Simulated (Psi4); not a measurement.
**Run report: SiH3F, property calculation**

- system: SiH3F
- method: CISD/DZP, RHF (Psi4 1.11)

The geometry comes from this level: GFN2-xTB.

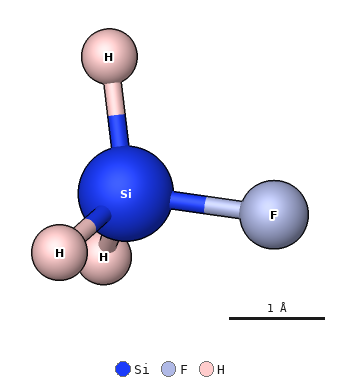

**Figure 1.** The structure (ball-and-stick view, seen at a tilt). Bond lengths as drawn: F–Si 1.61 Å and H–Si 1.45 Å.

**What the run reported**

```tsv
quantity	value
outcome	refused by the program
hardware	1 thread of Intel Xeon (Granite Rapids), 16 GiB of memory available, shared host
```

Some settings of this run were drawn to be unusual or wrong (symmetry set to c2v (from auto)). The program refused the input: “Fatal Error: User specified point group (C2v(Z)) is not a subgroup of the highest detected point group (C1). If this is because the symmetry increased, try to start the calculation again from the last geometry, after checking any symmetry-dependent input, such as DOCC.”

**Input file (calc.py)**
```python
import psi4

psi4.set_memory(1600000000)
psi4.set_num_threads(1)
psi4.set_output_file('run.log', False)

with open('fh3si.xyz') as f:
    atoms = ''.join(f.readlines()[2:])
geom = psi4.geometry('0 1\n' + atoms + 'symmetry c2v')

psi4.set_options({
    'basis': 'DZP',
    'freeze_core': True,
    'scf_type': 'pk',
    'num_roots': 2,
    'calc_s_squared': True,
    'opdm': True,
})

e, wfn = psi4.energy('cisd', molecule=geom, return_wfn=True)
psi4.oeprop(wfn, 'WIBERG_LOWDIN_INDICES', 'MAYER_INDICES', 'DIPOLE', 'LOWDIN_CHARGES')
print(f'total energy {e:.8f} hartree = {e * 27.211386:.5f} eV')
```

**File fh3si.xyz**
```
5
FH3Si
Si    -0.000700     0.001210    -0.093590
F      0.010860    -0.019140     1.511980
H      1.400270     0.011030    -0.482220
H     -0.709280     1.218920    -0.453380
H     -0.701150    -1.212020    -0.482790
```

Command:
```bash
python calc.py
```

**The program's output**
```
-----------------------------------------------------------------------
                               Psi4 1.11 release

    h
    h
    h

    -----------------------------------------------------------------------

    Memory:     1.5 GiB
    Threads:    1
                ecpint, einsums, f̶o̶r̶t̶e̶, gauxc, gcp, g̶d̶m̶a̶, geometric, g̶p̶u̶_̶d̶f̶c̶c̶,
                i̶n̶t̶e̶g̶r̶a̶t̶o̶r̶x̶x̶, i̶p̶i̶, libefp, m̶d̶i̶, m̶p̶2̶d̶, m̶r̶c̶c̶, ooo,
                o̶p̶e̶n̶f̶e̶r̶m̶i̶o̶n̶p̶s̶i̶4̶, pcmsolver, p̶s̶i̶4̶f̶o̶c̶k̶c̶i̶, p̶s̶i̶x̶a̶s̶,
                p̶y̶e̶i̶n̶s̶u̶m̶s̶, r̶e̶s̶p̶, s̶i̶m̶i̶n̶t̶, s̶n̶s̶m̶p̶2̶,
                v̶2̶r̶d̶m̶_̶c̶a̶s̶s̶c̶f̶
```

**Standard output**
```
Traceback (most recent call last):
  [frames left out]
RuntimeError:
Fatal Error: User specified point group (C2v(Z)) is not a subgroup of the highest detected point group (C1). If this is because the symmetry increased, try to start the calculation again from the last geometry, after checking any symmetry-dependent input, such as DOCC.
```

Time and hardware: the Psi4 run behind this (5 atoms in its input) lasted 0.68 s of wall time on one thread of Intel Xeon 6975P-C (Granite Rapids). The machine was shared with other jobs, which can slow a run.
